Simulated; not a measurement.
**BBrO (SMILES O=BBr): density, localisation and related maps**

Input

```
crystal:
  periodic: [false, false, false]
  atoms:
    - { symbol: O, position_ang: [1.21465, 0.08373, 0.67705] }
    - { symbol: B, position_ang: [0.17861, 0.01221, 0.09955] }
    - { symbol: Br, position_ang: [-1.39325, -0.09594, -0.7766] }
basis:
  gaussian: { orbitals: def2-SVP }
hamiltonian:
  xc: pbe0
  dispersion: d4
relax:
  f_tol: 0.02
  max_steps: 40
scf:
  lower_state_search: "off"
output:
  orbitals: {}
```

Command:

```sh
dft run input.yaml --threads 1 --pin off --max-ram 2048MiB --backend cpu --events-out ev --progress --plain --runs-dir out
```

The fields are those of the relaxed geometry.

Level of theory: RKS PBE0-D4/def2-SVP.

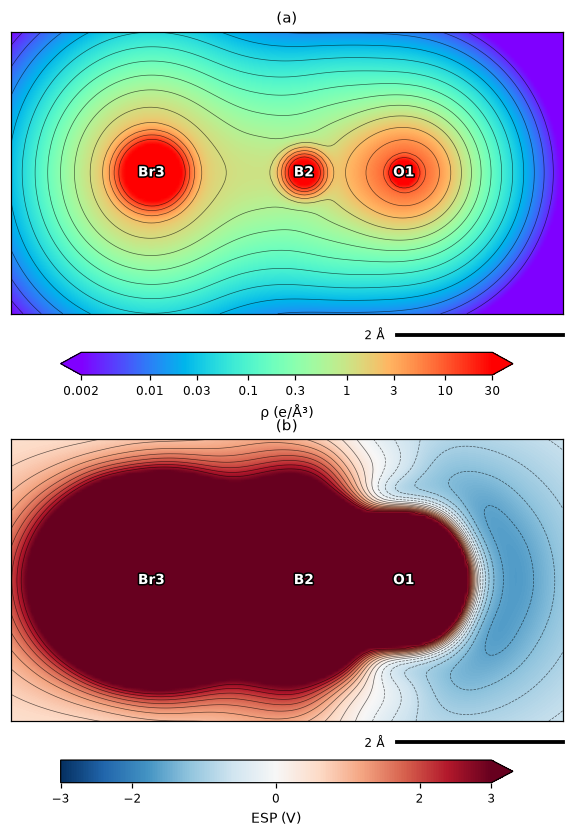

Figure 1. (a) electron density; (b) electrostatic potential on a plane that holds the molecular axis.

What does the map show?

Answer. The plane passes through O, B and Br nuclei. B–O (1.20 Å): ρ at the midpoint is about 3 e/Å³. B–Br (1.84 Å): the density is about 1.2 e/Å³ at the midpoint, with its minimum of 1 e/Å³ about 0.6 Å from B. In this plane, outside the dense part of the molecule, the potential is most negative (−1.7 V) near O1.

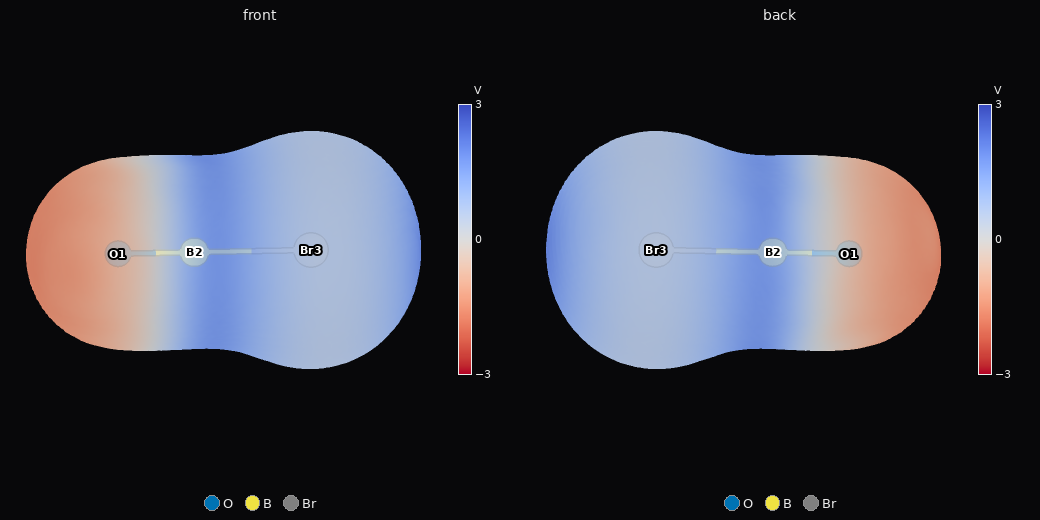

Figure 2. The molecular electrostatic potential painted on the density surface at 0.004 e/bohr³, seen from the front and from behind; red is negative and blue positive.

Which sites attract a positive test charge, and which a negative one?

Answer. A positive charge is drawn to the negative regions and a negative charge to the positive ones. The most negative region (about −1.7 V) lies over O1, the most positive (about +2.0 V) over Br3. Br3 shows a σ-hole: about +2.0 V at the tip opposite its bond, against about +0.6 V on its flanks. O1 is a likely acceptor of a hydrogen bond.

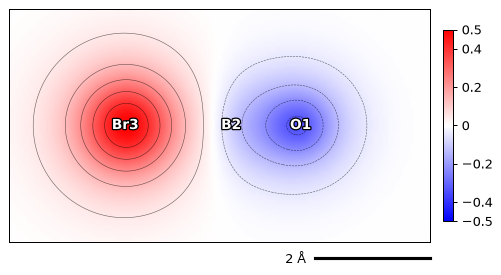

Figure 3. The HOMO on a plane 0.8 Å above a plane that holds the molecular axis (values in Å⁻³ᐟ²; the overall sign is arbitrary).

What is the character of this orbital?

Answer. It lies mainly on Br3 (about 55 %), O1 (about 35 %) and B2 (about 10 %). It is one of a degenerate set, so its orientation is arbitrary. Its energy is −9.51 eV.

Cost: the PBE0-D4/def2-SVP relaxation behind this (3 atoms in its input) needed 10 s of wall time on one thread of Intel Xeon Platinum 8259CL (Skylake/Cascade Lake), with a peak memory of 0.13 GiB. The host was shared, and the program was a development build.
